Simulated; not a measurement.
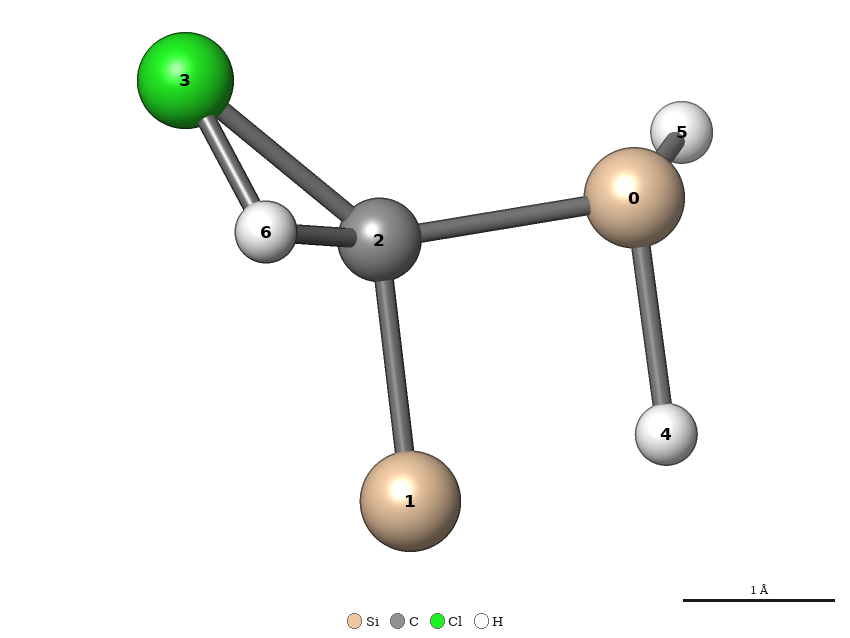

Starting geometry of the run. Atoms are numbered from 0, in the order of the input.

Input:

```yaml
crystal:
  periodic: [false, false, false]
  atoms:
    - {symbol: Si, position_ang: [-0.084293, 0.745494, -0.102223]}
    - {symbol: Si, position_ang: [-0.845568, -1.679941, -0.433477]}
    - {symbol: C, position_ang: [0.492098, -0.888932, 0.372810]}
    - {symbol: Cl, position_ang: [1.840775, -1.421593, 1.271894]}
    - {symbol: H, position_ang: [-1.306587, 0.052088, -0.840952]}
    - {symbol: H, position_ang: [-0.703817, 1.662473, 0.888726]}
    - {symbol: H, position_ang: [1.193635, -1.678914, 0.286933]}
basis:
  gaussian: {orbitals: def2-SVP}
hamiltonian: {xc: pbe, dispersion: d4}
relax: {f_tol: 0.03, max_steps: 250}
```

It was started with:

```sh
dft run in.yaml --threads 2 --pin off --events-out ev --progress --plain --max-ram 4352MiB
```

Output (its end):

```
mean field -29337.25111940 eV, -1078.1240931349 hartree, gradient 2.4e-5 eV, S^2 0.000000; 1 other end points of the search recorded, 0 dependent functions left out
the calculation of the forces begins
reference -29337.25115244 eV, -1078.1240943492 hartree; 27, 27 occupied and 56, 56 virtual orbitals, 919 factors
Total energy: -29337.49178683 eV, -1078.1329374997 hartree
Atom 0 at     0.287421     0.841151    -0.268825 Å, force    -0.001322    -0.009433    -0.007550 eV/Å
Atom 1 at    -1.186901    -1.011676     0.393579 Å, force     0.007671    -0.000316    -0.010976 eV/Å
Atom 2 at     0.730683    -0.975763     0.198151 Å, force    -0.014311     0.014227     0.021792 eV/Å
Atom 3 at     1.582103    -1.088970     1.779347 Å, force     0.009362    -0.009836    -0.010348 eV/Å
Atom 4 at    -1.070492     0.026605    -1.005740 Å, force    -0.007239     0.004840    -0.004941 eV/Å
Atom 5 at    -0.960715     0.623515     0.907493 Å, force     0.004265    -0.003172     0.001251 eV/Å
Atom 6 at     1.204145    -1.624186    -0.560294 Å, force     0.001573     0.003691     0.010771 eV/Å
Dipole moment:    -0.086224    -0.022680    -0.255276 e Å
```

Timing: the run behind this (7 atoms in its input) took 22 s on 2 threads of Arm Neoverse V2. The host was shared, and the program was a development build.
